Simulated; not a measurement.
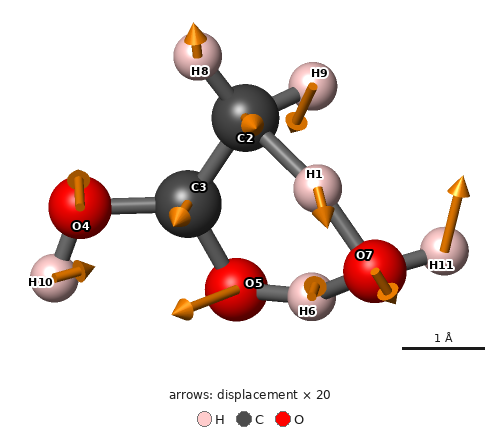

A constrained relaxation of C₂H₆O₃. The starting structure is drawn; orange arrows show the displacements, magnified 20 times. The two geometries are superimposed by the best rigid fit.

Style: ball-and-stick. Shown at a tilt.

The reaction that was planned forms O5–H6, H1–O7 and breaks H1–C2, H6–O7 (atoms numbered from 1 in input order).

The calculation used RKS PBE0-D4/def2-SVP. Set-up: held fixed: the distance between atoms 5 (O) and 6 (H), the distance between atoms 1 (H) and 7 (O), the distance between atoms 1 (H) and 2 (C), the distance between atoms 6 (H) and 7 (O), counting from 1; force threshold 0.04 eV/Å; at most 150 steps.

What happened in the run?

The atom that moves furthest after the best rigid fit is O5 (0.057 Å). Largest moves by element: O 0.057 Å, H 0.051 Å, C 0.035 Å. Some distances before and after: C2–C3 1.393 → 1.411 Å, C3–O5 1.296 → 1.278 Å, C2–H9 1.080 → 1.096 Å, C2–H8 1.078 → 1.092 Å. Among the angles between lasting bonds that change: C3–C2–H9 117.3° → 113.6°, H1–O7–H11 106.8° → 104.1°, C3–O4–H10 109.7° → 107.3°. After 5 geometry steps the energy has fallen by 0.051 eV. Largest force component left free by the constraints: 1 eV/Å at the start, 0.015 eV/Å at the end.

Cost: the PBE0-D4/def2-SVP run behind this (11 atoms in its input) took 14 s (wall time) on 4 threads of Intel Xeon Platinum 8259CL. The command was `dft run in.yaml --threads 4 --pin off --events-out ev --progress --plain --max-ram 9574MiB`. The host was shared with other jobs. The program was a development build.
